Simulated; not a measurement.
# GdBr3 (C2/m): the equilibrium volume

At what volume is GdBr3 (C2/m) free of pressure? The start comes from a prototype table, not from a measured structure.

Method: DFT PBEsol, scalar-relativistic, plane waves, PAW.

### 1 The starting structure

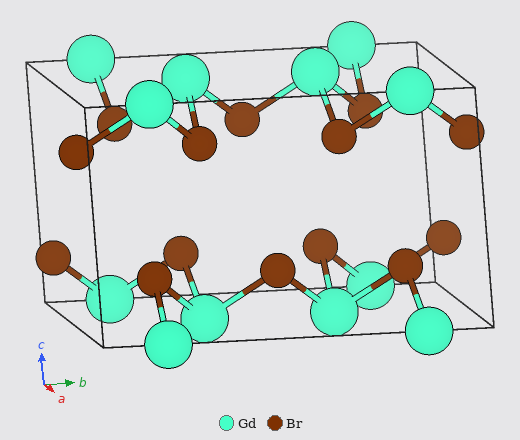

Start, viewed slightly off an axis; gadolinium teal, bromine brown. Atoms on the faces are drawn again on the opposite ones. The cell drawn here is the conventional one.

Coordinates:

```
Gd Br
1.0
     3.49701   -6.05148    0.00000
     3.49701    6.05148    0.00000
    -2.27694    0.00000    6.90504
Gd Br
2 6
Cartesian
  3.4970 -4.0400 0.0000
  3.4970 4.0400 0.0000
  0.9863 0.0000 1.5626
  3.7307 0.0000 5.3424
  4.7463 -2.1627 1.5523
  -0.0292 -2.1627 5.3528
  -0.0292 2.1627 5.3528
  4.7463 2.1627 1.5523
```

Starting moments: Gd 7.00 μB.

### 2 The first run (PBEsol, 4×4×4 mesh)

Contents of input.yaml:

```yaml
crystal:
  lattice:
    - [3.49701479, -6.05147943, 0.0]
    - [3.49701479, 6.05147943, 0.0]
    - [-2.27693989, 0.0, 6.9050375]
  atoms:
    - { symbol: Gd, position: [0.8338, 0.1662, 0.0], spin: 7.0 }
    - { symbol: Gd, position: [0.1662, 0.8338, 0.0], spin: 7.0 }
    - { symbol: Br, position: [0.2147, 0.2147, 0.2263] }
    - { symbol: Br, position: [0.7853, 0.7853, 0.7737] }
    - { symbol: Br, position: [0.93049, 0.57311, 0.2248] }
    - { symbol: Br, position: [0.42689, 0.06951, 0.7752] }
    - { symbol: Br, position: [0.06951, 0.42689, 0.7752] }
    - { symbol: Br, position: [0.57311, 0.93049, 0.2248] }
basis:
  ecutwfc: 420
kpoints:
  mp_grid: { grid: [4, 4, 4] }
hamiltonian:
  xc: pbesol
scf:
  occupations: { method: gaussian, width: 0.1 }
  lower_state_search: "off"
output:
  forces: true
  stress: true
  eigenvalues: true
  populations: true
  hubbard: { sites: [{ species: Gd, l: f }] }
magnetization:
  spin_polarized: true
```

The run is started by

```
$ dft run input.yaml --threads 8 --pin off --max-ram 14336MiB --backend cpu --events-out ev --progress --plain --runs-dir out
```

Log:

```text
Warning: RAYON_NUM_THREADS=8 ignored (pool sized by the plan → 8); use --threads N
Gd: projections on atomic orbitals take those of the free atom [Kr 4d10] 4f7 5s2 5p6 5d1 6s2, of charge +0.00 (hamiltonian.pseudopotentials.projection_atoms); the dataset's partial waves leave at most 2.5e-4 of an orbital's norm unspanned inside its sphere
Engine: dft, aarch64-unknown-linux-gnu
Pseudopotentials: kind: paw
Pseudopotential: Gd, paw, valence charge 18, recommended cutoff 420 eV (normal), Gd.paw
Pseudopotential: Br, paw, valence charge 7, recommended cutoff 420 eV (normal), Br.paw
Functional definition: PBEsol
  exchange = pbesol_x
  correlation = pbesol_c
Crystal: 8 atoms, lattice volume = 292.250 Å³
Basis set: ecut = 420 eV, 5737 PW (Γ), exchange–correlation on 96×96×100 points (8 copies of the dense FFT grid, shifted against one another)
Bands: 56, of which v1, the nominal top of the filled ones, is band 39 counted from 1 (38 counted from 0)
Symmetry: 4 space group operations
Space group: C2/m (ITA 12), of the structure as read, at distance tolerance 6.6e-5 Å
Magnetic group: BNS 12.58 (UNI 65), of the structure as read, at distance tolerance 6.6e-5 Å
k-points: 24 of 64
Non-local potential: Gd, projectors of the file, l = 0: 3, l = 1: 2, l = 2: 2, l = 3: 3
Non-local potential: Br, projectors of the file, l = 0: 2, l = 1: 2, l = 2: 2
PAW form: soft (Blöchl's): semilocal exchange-correlation on the pseudo side does not see the compensation charge
PAW frozen core: Gd, regenerated for the run's functional, and the local potential with it (the file was generated under x = pbe(κ = 0.804, μ = 0.2195149727645171), c = pbe(β = 0.06672455060314922))
PAW frozen core: Br, regenerated for the run's functional, and the local potential with it (the file was generated under x = pbe(κ = 0.804, μ = 0.2195149727645171), c = pbe(β = 0.06672455060314922))
PAW one-centre angular grid: Gd, 590 points (default); XC on 64 Gauss nodes
PAW one-centre angular grid: Br, 110 points (default); XC on 64 Gauss nodes
Initial density: superposition of atomic densities (chi_scale 0.1, normalization cell, long waves kept (reshape's long-wave potential 0.09 eV rms))
Starting moments: Σ|m| = 14 μB on 2 of 8 sites
Initial wavefunctions: pseudopotential atomic-orbital guess
Functional: x = pbesol(κ = 0.804, μ = 0.12345679012345678), c = pbesol(β = 0.046)
SCF iter   1: F=—  HF=-34941.754115 eV  |F-HF|=—  |Δ(HF+E_count)|=         —  Δρ=4.00e-1 (↑1.40e-1 ↓4.00e-1)  dr2=1.22e3  dr2_m=5.28e1  M=1.315 μB ∫|m|=1.647 μB  β_m=0.02  ethr=3.10e-3  ⟨swp⟩=9.2  Hψ=12314  notcnv=0
Mixer restart at iter 1: flushing history
preconditioner: auto → Kerker (q_TF=auto, 2.189 Å⁻¹)  [metal: Δε(μ)=0.008 eV  Ē_g=8.049 eV  σ=0.100 eV  W_gap=0.05  n_scr=58 (ndim 8)  ℏωp=17.1 eV  f_vac=0.128  D(μ)=9.20/eV (n_scr^D=72)]
spin=Collinear: Kerker preconditioning applied to the charge; magnetization (m = ρ↑ − ρ↓) channel mixes plain (no charge-response kernel on spin).
SCF iter   2: F=—  HF=-34911.334558 eV  |F-HF|=—  |Δ(HF+E_count)|=    3.04e1  Δρ=3.64e-1 (↑1.29e-1 ↓3.64e-1)  dr2=1.04e3  dr2_m=4.38e1  M=1.562 μB ∫|m|=1.822 μB  β_m=0.03  ethr=3.10e-3  ⟨swp⟩=2.4  Hψ=5374  notcnv=0  defer=414
Mixer restart at iter 2: flushing history
SCF iter   3: F=—  HF=-34891.274301 eV  |F-HF|=—  |Δ(HF+E_count)|=    2.01e1  Δρ=1.13e-1 (↑1.13e-1 ↓6.64e-2)  dr2=8.99e1  dr2_m=1.58e1  M=12.308 μB ∫|m|=12.310 μB  β_m=0.16  ethr=3.10e-3  ⟨swp⟩=4.3  Hψ=5985  notcnv=0  defer=493
Mixer restart at iter 3: flushing history
SCF iter   4: F=—  HF=-34890.247515 eV  |F-HF|=—  |Δ(HF+E_count)|=    1.03e0  Δρ=1.35e-1 (↑9.10e-2 ↓1.35e-1)  dr2=1.31e1  dr2_m=3.34e1  M=14.000 μB ∫|m|=14.518 μB  β_m=0.32  ethr=3.10e-3  ⟨swp⟩=4.1  Hψ=6424  notcnv=0  defer=192
Mixer restart at iter 4: flushing history
SCF iter   5: F=—  HF=-34888.007902 eV  |F-HF|=—  |Δ(HF+E_count)|=    2.24e0  Δρ=9.41e-2 (↑6.35e-2 ↓9.41e-2)  dr2=1.16e1  dr2_m=1.61e1  M=14.000 μB ∫|m|=14.190 μB  β_m=0.62  ethr=3.10e-3  ⟨swp⟩=2.0  Hψ=5304  notcnv=0  defer=192
Mixer restart at iter 5: flushing history
SCF iter   6: F=—  HF=-34885.054593 eV  |F-HF|=—  |Δ(HF+E_count)|=    2.95e0  Δρ=4.00e-2 (↑2.75e-2 ↓4.00e-2)  dr2=1.00e1  dr2_m=2.57e0  M=14.000 μB ∫|m|=14.005 μB  β_m=1.00  ethr=3.10e-3  ⟨swp⟩=2.2  Hψ=5046  notcnv=0  defer=192
SCF iter   7: F=—  HF=-34884.707576 eV  |F-HF|=—  |Δ(HF+E_count)|=   3.47e-1  Δρ=1.64e-2 (↑8.44e-3 ↓1.64e-2)  dr2=3.39e0  dr2_m=1.47e-1  M=14.000 μB ∫|m|=14.018 μB  β_m=0.30  ethr=3.10e-3  ⟨swp⟩=3.0  Hψ=5918  notcnv=0  defer=191
Mixer restart at iter 7: flushing history
spin-set hold released at iteration 7 (site moments contracting): the magnetisation degrees of freedom join the quasi-Newton model from the next iteration; the mixer history was flushed
SCF iter   8: F=—  HF=-34887.255611 eV  |F-HF|=—  |Δ(HF+E_count)|=    2.55e0  Δρ=1.04e-2 (↑6.69e-3 ↓1.04e-2)  dr2=2.39e0  dr2_m=7.41e-2  M=14.000 μB ∫|m|=14.008 μB  β_m=0.65  ethr=3.10e-3  ⟨swp⟩=2.0  Hψ=4076  notcnv=0  defer=210
SCF iter   9: F=—  HF=-34890.101539 eV  |F-HF|=—  |Δ(HF+E_count)|=    2.85e0  Δρ=1.09e-2 (↑9.32e-3 ↓1.09e-2)  dr2=1.20e0  dr2_m=7.33e-3  M=14.000 μB ∫|m|=14.099 μB  β_m=0.52  ethr=3.06e-3  ⟨swp⟩=3.9  Hψ=6109  notcnv=0  defer=228
SCF iter  10: F=—  HF=-34889.587248 eV  |F-HF|=—  |Δ(HF+E_count)|=   5.14e-1  Δρ=4.26e-3 (↑2.02e-3 ↓4.26e-3)  dr2=2.99e-1  dr2_m=7.05e-3  M=14.000 μB ∫|m|=14.051 μB  β_m=0.76  ethr=1.54e-3  ⟨swp⟩=3.3  Hψ=5851  notcnv=0  defer=321
SCF iter  11: F=—  HF=-34889.549956 eV  |F-HF|=—  |Δ(HF+E_count)|=   3.73e-2  Δρ=3.70e-3 (↑9.59e-4 ↓3.70e-3)  dr2=1.14e-1  dr2_m=8.73e-3  M=14.000 μB ∫|m|=14.037 μB  β_m=0.74  ethr=3.83e-4  ⟨swp⟩=2.2  Hψ=4545  notcnv=0  defer=321
SCF iter  12: F=—  HF=-34889.558367 eV  |F-HF|=—  |Δ(HF+E_count)|=   8.41e-3  Δρ=1.18e-3 (↑7.48e-4 ↓1.18e-3)  dr2=5.84e-2  dr2_m=4.53e-4  M=14.000 μB ∫|m|=14.044 μB  β_m=0.87  ethr=1.47e-4  ⟨swp⟩=2.0  Hψ=3071  notcnv=0  defer=321
SCF iter  13: F=—  HF=-34889.567912 eV  |F-HF|=—  |Δ(HF+E_count)|=   9.54e-3  Δρ=2.87e-4 (↑2.55e-4 ↓2.87e-4)  dr2=2.11e-3  dr2_m=1.08e-5  M=14.000 μB ∫|m|=14.046 μB  β_m=0.93  ethr=7.49e-5  ⟨swp⟩=2.0  Hψ=3459  notcnv=0  defer=321
SCF iter  14: F=—  HF=-34889.570274 eV  |F-HF|=—  |Δ(HF+E_count)|=   2.36e-3  Δρ=1.79e-4 (↑1.01e-4 ↓1.79e-4)  dr2=5.27e-4  dr2_m=1.04e-5  M=14.000 μB ∫|m|=14.047 μB  β_m=0.97  ethr=2.70e-6  ⟨swp⟩=2.0  Hψ=4235  notcnv=0  defer=321
SCF iter  15: F=—  HF=-34889.570825 eV  |F-HF|=—  |Δ(HF+E_count)|=   5.51e-4  Δρ=7.78e-5 (↑4.52e-5 ↓7.78e-5)  dr2=1.13e-4  dr2_m=2.22e-6  M=14.000 μB ∫|m|=14.046 μB  β_m=0.98  ethr=6.76e-7  ⟨swp⟩=2.0  Hψ=4498  notcnv=0  defer=321
SCF iter  16: F=—  HF=-34889.570927 eV  |F-HF|=—  |Δ(HF+E_count)|=   1.02e-4  Δρ=1.97e-5 (↑1.97e-5 ↓1.86e-5)  dr2=1.51e-5  dr2_m=5.24e-8  M=14.000 μB ∫|m|=14.046 μB  β_m=0.99  ethr=1.45e-7  ⟨swp⟩=2.0  Hψ=3539  notcnv=0  defer=321
SCF iter  17: F=—  HF=-34889.570950 eV  |F-HF|=—  |Δ(HF+E_count)|=   2.32e-5  Δρ=1.22e-5 (↑8.10e-6 ↓1.22e-5)  dr2=2.52e-6  dr2_m=5.96e-8  M=14.000 μB ∫|m|=14.046 μB  β_m=1.00  ethr=1.94e-8  ⟨swp⟩=2.0  Hψ=3716  notcnv=0  defer=321
SCF iter  18: F=—  HF=-34889.570957 eV  |F-HF|=—  |Δ(HF+E_count)|=   6.83e-6  Δρ=3.56e-6 (↑3.56e-6 ↓2.62e-6)  dr2=2.28e-7  dr2_m=2.34e-9  M=14.000 μB ∫|m|=14.046 μB  β_m=0.89  ethr=3.23e-9  ⟨swp⟩=2.0  Hψ=3691  notcnv=0  defer=321
SCF iter  19: F=—  HF=-34889.570957 eV  |F-HF|=—  |Δ(HF+E_count)|=   3.76e-7  Δρ=2.13e-6 (↑2.13e-6 ↓2.09e-6)  dr2=9.44e-8  dr2_m=7.05e-10  M=14.000 μB ∫|m|=14.046 μB  β_m=0.80  ethr=1.28e-10  ⟨swp⟩=16.1  Hψ=15981  notcnv=0
SCF iter  20: F=-34889.570958 eV  HF=-34889.570958 eV  |F-HF|=2.07e-8  |Δ(HF+E_count)|=   5.38e-8  Δρ=7.35e-7 (↑7.34e-7 ↓7.35e-7)  dr2=2.34e-8  dr2_m=2.15e-11  M=14.000 μB ∫|m|=14.046 μB  ethr=1.21e-10  ⟨swp⟩=4.2  Hψ=8548  notcnv=0
SCF 1 converged in 20 iterations: F = -34889.570958 eV  dr2 = 2.34e-8
SCF converged after 20 iterations
Magnetization: 14.0000 μB (46.0000 up, 32.0000 down)
Absolute magnetization: 14.0460 μB (∫|ρ↑−ρ↓|, with the PAW one-centre terms)
Spin contamination: 0.0183 ħ² per cell (⟨S²⟩ above its minimum at these occupations)
Per-site moments (μB) at R_I (Å): [(6.879267263319243, 1.1267223818923189), (6.879267263319244, 1.1267223818923189), (0.001857293638420365, 1.126722381892319), (0.0018572936384200634, 1.1267223818923189), (0.002073773100650308, 1.1285345451940363), (0.0020737731006504694, 1.1285345451940363), (0.002073773100650302, 1.1285345451940363), (0.002073773100650459, 1.1285345451940363)]
Free energy (F): -34889.570958 eV
Harris-Foulkes:  -34889.570958 eV  (|F-HF|=2.07e-8)
Internal energy: -34889.570958 eV  (E = F + TS)
E sigma→0 (E₀):  -34889.570958 eV
Fermi energy:    3.397989 eV
--- Per-component energies (eV) ---
  E_band       = -474.423956
  E_kinetic    = 1614.557854
  E_local      = -8979.177556  (includes V_loc(G=0)·N_el)
  E_nonlocal   = 1011.045630
  E_hartree    = 3647.584028
  E_xc         = -2036.164350
  E_vxc        = -1132.233822  (∫ρ·V_xc dr)
  E_paw        = -25912.593700  (= ΣΔE_a)
  E_vpaw       = -283.781346  (= ΣTr[D̂ρ^β])
  E_aug_tail   = -0.000001  (compensation charges beyond the density's cutoff)
  E_ewald      = -4236.698825
  E_core_change = 1.875964  (= ΣΔE_core)
  E_smearing   = -0.000000  (= −TS)
  E_closure    = 0.000000  (closes the sum)
  Σ components = -34889.570958   (vs F -34889.570958, Δ=0.00e0)
--- Forces (eV/Å), atoms counted from 1 ---
  atom   1  Gd     0.00000000     0.06037017    -0.00000000
  atom   2  Gd    -0.00000000    -0.06037017     0.00000000
  atom   3  Br     0.33374367    -0.00000000     0.57442543
  atom   4  Br    -0.33374367     0.00000000    -0.57442543
  atom   5  Br    -0.16266623     0.27391317     0.54782184
  atom   6  Br     0.16266623     0.27391317    -0.54782184
  atom   7  Br     0.16266623    -0.27391317    -0.54782184
  atom   8  Br    -0.16266623    -0.27391317     0.54782184
  max |Σ_I F_I| component: 1.11e-16 eV/Å
--- Stress (GPa, compression-positive) ---
        3.056864       0.000000       0.020252
        0.000000       3.147389       0.000000
        0.020252       0.000000       2.728176
  P = ⅓ Tr σ = 2.9775 GPa (29.775 kbar)
--- Band table (eV; the first three rows and the last of 48) ---
  k-point 0 ↑: bands = ["-40.9723", "-40.9630", "-18.6172", "-18.6112", "-18.5726", "-18.4697", "-18.4464", "-18.4454", "-11.3201", "-10.8739", "-10.8602", "-10.7035", "-10.6954", "-10.6882", "-0.7216", "-0.5961", "-0.5656", "-0.5623", "-0.5406", "-0.5073", "-0.5029", "-0.4906", "-0.4689", "-0.4675", "-0.4546", "-0.4543", "-0.4416", "-0.4187", "-0.3955", "-0.3576", "0.0727", "0.1451", "0.2459", "0.2944", "0.3187", "0.3381", "0.8315", "0.8701", "0.9054", "0.9206", "1.5319", "1.7469", "1.7987", "2.0521", "2.1319", "2.1349", "6.6019", "6.6699", "6.7150", "6.7910", "7.0362", "7.0620", "7.4114", "9.0232", "9.1000", "9.1139"]
  k-point 1 ↑: bands = ["-40.9723", "-40.9630", "-18.6172", "-18.6112", "-18.5727", "-18.4697", "-18.4464", "-18.4454", "-11.2990", "-10.8733", "-10.8609", "-10.7149", "-10.7026", "-10.6946", "-0.6595", "-0.5971", "-0.5646", "-0.5639", "-0.5556", "-0.5044", "-0.5041", "-0.4910", "-0.4690", "-0.4680", "-0.4545", "-0.4533", "-0.4419", "-0.4187", "-0.3575", "-0.2944", "0.0945", "0.1077", "0.2904", "0.2970", "0.3225", "0.3392", "0.7225", "0.7975", "1.0039", "1.0040", "1.4815", "1.7491", "1.7823", "1.7942", "2.1159", "2.1179", "6.5861", "6.6836", "6.6841", "6.8116", "7.0392", "7.0539", "7.9441", "9.0365", "9.0552", "9.2702"]
  k-point 2 ↑: bands = ["-40.9723", "-40.9630", "-18.6172", "-18.6112", "-18.5729", "-18.4697", "-18.4464", "-18.4454", "-11.2760", "-10.8728", "-10.8616", "-10.7411", "-10.7040", "-10.6938", "-0.5982", "-0.5960", "-0.5838", "-0.5655", "-0.5616", "-0.5078", "-0.5007", "-0.4910", "-0.4706", "-0.4662", "-0.4546", "-0.4541", "-0.4419", "-0.4186", "-0.3574", "-0.1393", "0.0606", "0.1607", "0.2596", "0.3069", "0.3161", "0.3327", "0.8247", "0.8781", "0.9049", "0.9159", "1.3852", "1.5483", "1.7842", "1.8001", "2.0992", "2.1011", "6.5551", "6.6767", "6.7097", "6.7860", "7.0100", "7.0950", "8.8764", "9.0498", "9.1033", "9.1299"]
  k-point 23 ↓: bands = ["-37.9485", "-37.9445", "-16.5807", "-16.5030", "-16.4437", "-16.3739", "-16.3495", "-16.2521", "-10.9898", "-10.9664", "-10.8642", "-10.6951", "-10.6552", "-10.4958", "-0.4824", "-0.1749", "-0.0828", "0.1702", "0.2899", "0.3583", "0.4909", "0.5282", "0.8606", "0.9889", "1.0516", "1.1587", "1.2740", "1.5009", "1.5017", "1.6386", "1.8030", "1.8179", "4.6892", "4.6923", "4.6959", "4.7083", "4.7168", "4.7236", "4.7338", "4.7837", "4.8076", "4.8172", "4.8292", "4.8776", "4.8809", "4.9173", "6.6975", "6.8548", "7.0712", "7.5667", "8.0446", "8.4617", "8.8314", "9.2808", "9.6167", "9.6425"]
--- Löwdin populations: 8 sites ---
  site symbol       q [e]    m [muB]
     0     Gd     17.5821     6.9631
     1     Gd     17.5821     6.9631
     2     Br      7.1036     0.0107
     3     Br      7.1036     0.0107
     4     Br      7.1093     0.0109
     5     Br      7.1093     0.0109
     6     Br      7.1093     0.0109
     7     Br      7.1093     0.0109
  spilling = 0.002452 (of n_electrons = 78.000000)
--- Occupation matrices: 2 shells (Löwdin-built; ε = 2.00e-2, provisional) ---
  Gd0 f_4F: site group C2 (2)
  Gd0 f_4F up     Tr n = 6.9967  λ = 0.999 0.999 0.999 1.000 1.000 1.000 1.000  [7× z3 0.14 (T1u 0.43) B(0.57)]
  Gd0 f_4F dn     Tr n = 0.1489  λ = 0.001 0.012 0.012 0.013 0.035 0.036 0.041  [4× y(3x2-y2) 0.25 (T2u 0.75) A(0.50) | 3× z(x2-y2) 0.29 (T1u 1.00) B(0.67)]
  Gd1 f_4F: site group C2 (2)
  Gd1 f_4F up     Tr n = 6.9967  λ = 0.999 0.999 0.999 1.000 1.000 1.000 1.000  [7× z3 0.14 (T1u 0.43) B(0.57)]
  Gd1 f_4F dn     Tr n = 0.1489  λ = 0.001 0.012 0.012 0.013 0.035 0.036 0.041  [4× y(3x2-y2) 0.25 (T2u 0.75) A(0.50) | 3× z(x2-y2) 0.29 (T1u 1.00) B(0.67)]
  Tr n, λ and their labels are of the run-group-symmetrised matrices; stabiliser: 4 of 8 elements of G0×{1,Θ} (closed), max defect 4.1e-15 at τ = 4.2e-3
```

Wall time 15 s (8 threads of Arm Neoverse V1, shared host); peak memory 1.3 GiB.

This gives: volume 36.531 Å³/atom, pressure 2.98 GPa, gap on the mesh 2.53 eV, spin moments in the atoms' spheres Gd 6.88 μB.

(Part 1 of 3 ends here.)
